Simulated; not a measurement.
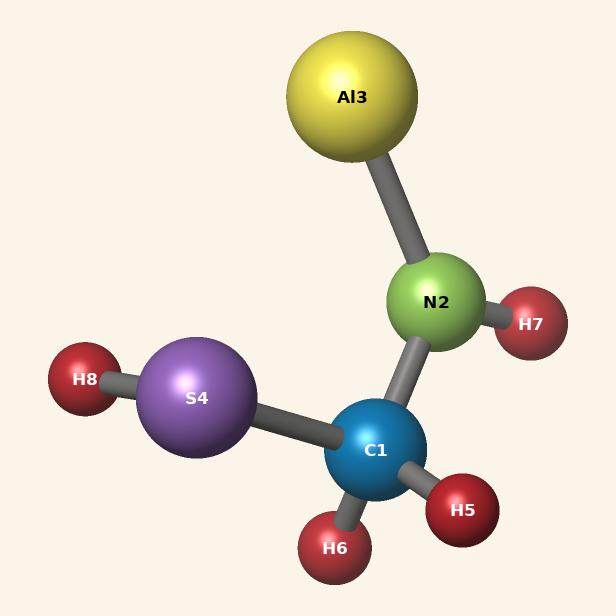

Atoms carry their numbers in the input. The geometry was computed by an optimisation with PBE-D4/def2-SVP. No frequency run is at hand to confirm it as a minimum.

Which atoms are bonded, and how long are the bonds?

| bond | length (Å) |
| --- | --- |
| C1–N2 | 1.431 |
| C1–S4 | 1.858 |
| C1–H5 | 1.118 |
| C1–H6 | 1.116 |
| N2–Al3 | 1.863 |
| N2–H7 | 1.028 |
| S4–H8 | 1.365 |

The calculation behind this (8 atoms in its input) needed 13 s (wall time) on 2 threads of Intel Xeon 6975P-C. The host was shared with other jobs. The program was a development build.
